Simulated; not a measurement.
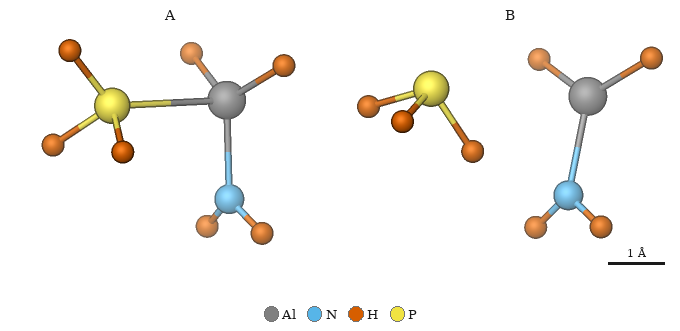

Two geometries of AlPNH7, drawn at one scale. One is the start of a relaxation, the other its converged end. The picture is a ball-and-stick view, seen from a free direction.

These are results of RKS r2SCAN-D4/6-31G*, not measurements. Settings: no spin polarisation; force threshold 0.03 eV/Å; at most 50 steps.

Q: Which of the two is the end point?

A: Structure A is the relaxed one. The run was meant to prepare an end point of a later path (reaction) calculation, from a guessed geometry; whether the relaxed structure still is that end point isn't judged here. The energy falls by 52.4 kJ/mol in 24 geometry steps. The largest force component goes from 1.5 to 0.025 eV/Å. The forces were under the threshold at step 14 (counted from 0), but the run went on from there. An H atom moves most after the best rigid fit: 1.49 Å. By element the largest moves are H 1.49 Å, P 0.53 Å, Al 0.46 Å, N 0.34 Å. Among the contacts that change: Al–P 3.478 → 2.594 Å, Al–N 1.869 → 1.808 Å, Al–H 1.586 → 1.601 Å, H–P 1.425 → 1.412 Å. New bonds form, among them: Al–P (3.48 → 2.59 Å). Bond angles that change, for instance: H–Al–H 126.6° → 122.6°, H–P–H 94.2° → 97.4°, H–P–H 94.7° → 97.1°. The run took 86 s on 1 thread of Intel(R) Xeon(R) CPU @ 2.60GHz (Ice Lake), with other jobs on the host, peak memory 0.16 GiB.

Limits of the set-up: the start holds two separate molecules, 2.3 Å apart at their closest, whose relative position is a soft coordinate.
